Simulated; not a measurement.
Input file:

```
crystal:
  periodic: [false, false, false]
  atoms:
    - { symbol: S, position_ang: [-1.46047, 1.59802, -0.80918] }
    - { symbol: Si, position_ang: [0.20933, 0.72651, 0.19158] }
    - { symbol: C, position_ang: [1.89842, 0.77133, -0.54333] }
    - { symbol: O, position_ang: [1.45902, 1.75292, 0.466] }
    - { symbol: H, position_ang: [-1.3897, 0.81634, -1.87724] }
    - { symbol: H, position_ang: [-0.14862, -0.19996, 1.23131] }
    - { symbol: H, position_ang: [2.11201, 1.24422, -1.49159] }
    - { symbol: H, position_ang: [2.69972, 0.15328, -0.16737] }
basis:
  gaussian: { orbitals: "6-31G*" }
hamiltonian:
  xc: pbe0
  dispersion: d4
relax:
  f_tol: 0.015
  max_steps: 40
output:
  orbitals: {}
```

Command:

```sh
dft run input.yaml --threads 1 --pin off --max-ram 2048MiB --backend cpu --events-out ev --progress --plain --runs-dir out
```

The fields are those of the relaxed geometry.

Computed with an electronic-structure code, RKS PBE0-D4/6-31G*.

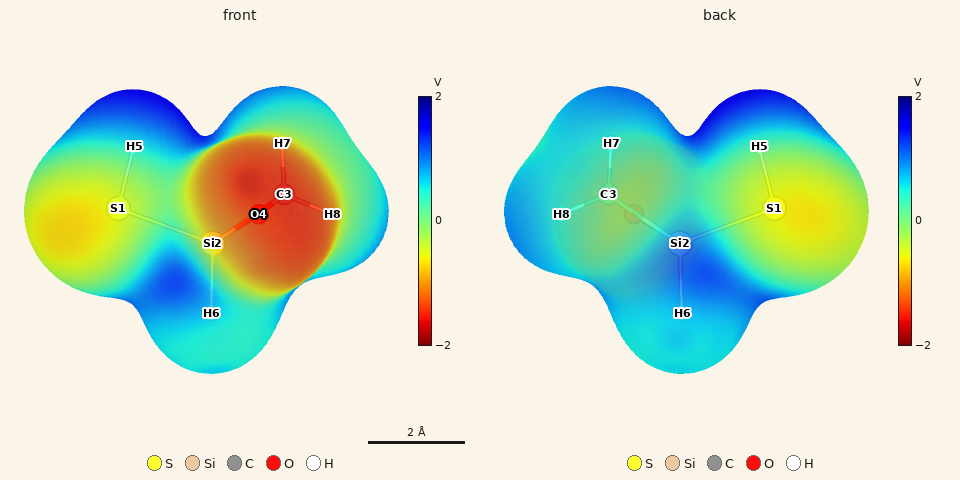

CH4OSSi (SMILES S[SiH]1CO1). The molecular electrostatic potential painted on the density surface at 0.002 e/bohr³, seen from the front and from behind; the colour scale runs from red (negative) to blue (positive).

Question: Which sites attract a positive test charge, and which a negative one?

Answer: A positive charge is drawn to the negative regions and a negative charge to the positive ones. The most negative region (about −1.6 V) lies over O4, the most positive (about +1.6 V) over H5. O4 is a likely acceptor of a hydrogen bond.

Time and hardware: the PBE0-D4/6-31G* relaxation behind this (8 atoms in its input) needed 55 s on one thread of Arm Neoverse V2. The host was shared, so the time is rough. The program was a development build.
